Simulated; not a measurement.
# Layer-resolved density of states of 1T-SnO₂ monolayer

The density of states of 1T-SnO₂ monolayer, projected onto the atoms of each layer (PBE-D3(BJ), 18 × 18 k-points in the plane). Symbols along the top name the layers, the dashed line is the valence edge. The brightest or darkest 1 % of values share one colour.

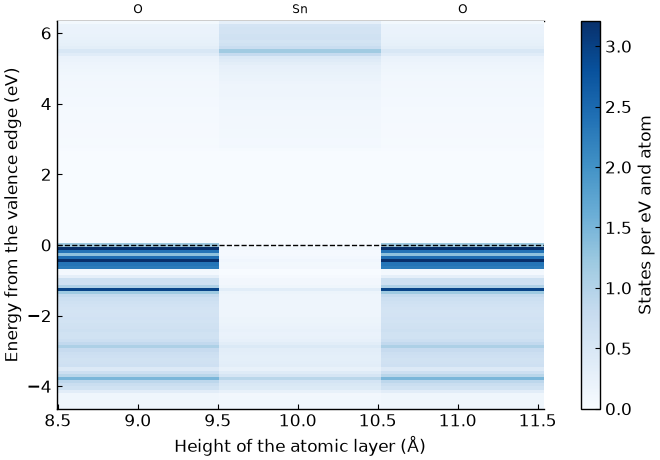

On this mesh of k-points the gap is 2.68 eV, and no layer has states in it. In the top 1 eV of the valence band the O layers at 9.0 and 11.0 Å have the most states per atom (1.90 per eV), in the lowest 1 eV of the conduction band the Sn layer at 10.0 Å (0.08). Spin–orbit coupling is left out. The sheet is a model: the run doesn't tell whether it can be made.

Unless a measurement is named, the values are calculated.

Run time: 11 s on 2 threads of Arm Neoverse V1, shared host (SCF, bands and DOS, PBE-D3(BJ), SnO2, 3 atoms, k-mesh 18×18×1, cutoff 420 eV).
